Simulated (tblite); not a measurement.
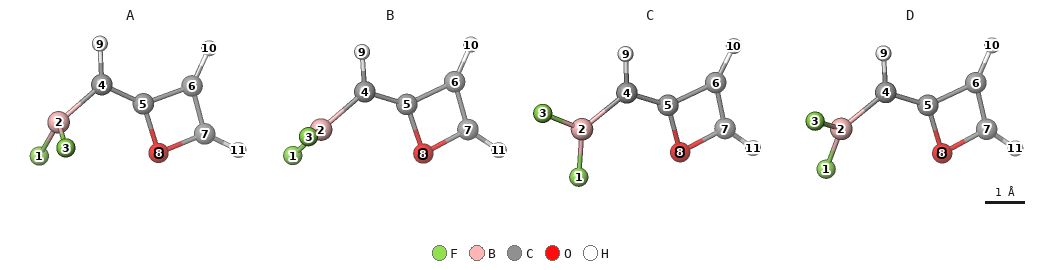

4 geometries from one relaxation of C4H3BF2O, in shuffled order. A ball-and-stick model, seen at a tilt.

These are results of GFN2-xTB geometry optimisation, gas phase in tblite 0.8.0, not measurements. 

Put them in the order of the run, from the start to the converged end.

Answer. A, B, D, C. They are steps 0, 27, 46, 82, at +1.416 eV, +0.107 eV, +0.037 eV relative to the last. F3 moves most after the best rigid fit: 1.54 Å. Largest moves by element: F 1.54 Å, H 0.43 Å, C 0.28 Å, O 0.27 Å, B 0.21 Å. Among the contacts that change: B2–F3 1.478 → 1.321 Å, F1–B2 1.451 → 1.314 Å, C6–H10 1.084 → 1.067 Å, C7–H11 1.086 → 1.071 Å. Bond angles that change, for instance: O8–C7–H11 136.2° → 122.5°, C6–C7–H11 132.2° → 141.0°, F1–B2–C4 116.7° → 124.8°. After 82 geometry steps the energy has fallen by 1.416 eV.

The GFN2-xTB geometry optimisation behind this (11 atoms in its input) took 0.32 s (wall time) on one thread of Arm Neoverse V2, with a peak memory of 0.18 GiB. The host was shared with other jobs.
